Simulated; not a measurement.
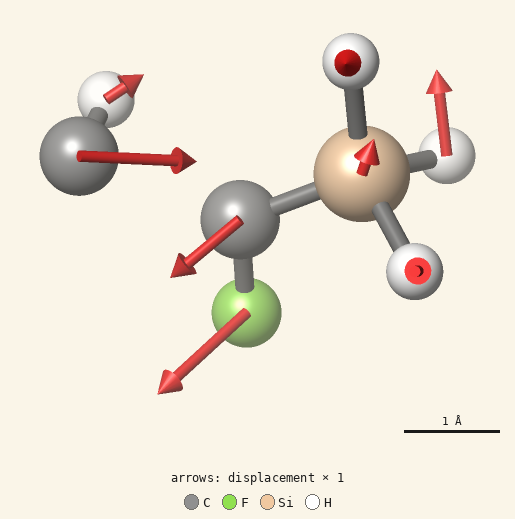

This is a relaxation of C$_{2}$H$_{4}$FSi (charge +1). The starting structure is drawn; red arrows show the displacements, at their true length. The two geometries are superimposed by the best rigid fit.

A ball-and-stick model, seen at a tilt.



Computed with an electronic-structure code, RKS PBE-D4/def2-SVP. Set-up: force threshold 0.03 eV/Å; at most 250 steps.

Q: What happened in the run?

A: The largest moves after the best rigid fit, 1.41 Å, are those of C and F atoms. By element the largest moves are F 1.41 Å, C 1.40 Å, H 0.92 Å, Si 0.41 Å. Some distances before and after: F–Si 2.314 → 3.634 Å, C–Si 1.454 → 2.731 Å, C–Si 2.981 → 2.022 Å, C–C 1.892 → 1.261 Å. New bonds form, among them: C–C (1.89 → 1.26 Å), C–Si (2.98 → 2.02 Å). Bonds break, among them: C–Si (1.45 → 2.73 Å). Among the angles between lasting bonds that change: H–Si–H 106.5° → 115.1°, H–Si–H 108.9° → 115.1°, H–Si–H 111.1° → 117.0°. Over 19 accepted moves (21 points after the start) the energy falls by 207.6 kcal/mol. The largest force component goes from 19 to 0.03 eV/Å. The line search rejected the trial steps at points 11, 20 of the run, counted from 0. The run took 19 s on 2 threads of Intel Xeon Platinum 8488C (shared host).
